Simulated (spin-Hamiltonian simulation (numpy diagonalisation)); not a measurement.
# Zeeman diagram of Tl²⁺

Levels of a spin Hamiltonian for Tl²⁺ (an ion with a single 6s electron) with the field along z. Spin S = 1/2; g = 2.0079; A(²⁰⁵Tl) = 107100 MHz.

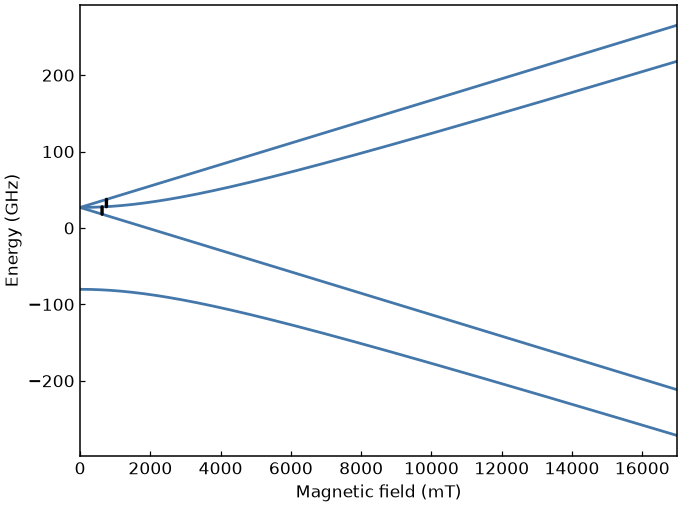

The diagram has 4 levels: 2S + 1 = 2 for the electron spin times 2I + 1 = 2 for the ²⁰⁵Tl nucleus. At zero field they fall into two groups, 107000 MHz apart. The splitting comes from the hyperfine coupling alone. Short strokes mark the allowed transitions at 9.5 GHz: 625.5 mT and 750.0 mT. Towards strong fields the slopes approach ±g μ_B/2h = ±14.1 GHz/T. Within each bundle neighbouring levels end up about |A|/2 = 53600 MHz apart, with A the hyperfine coupling along z.

Unless a measurement is named, the values are calculated.
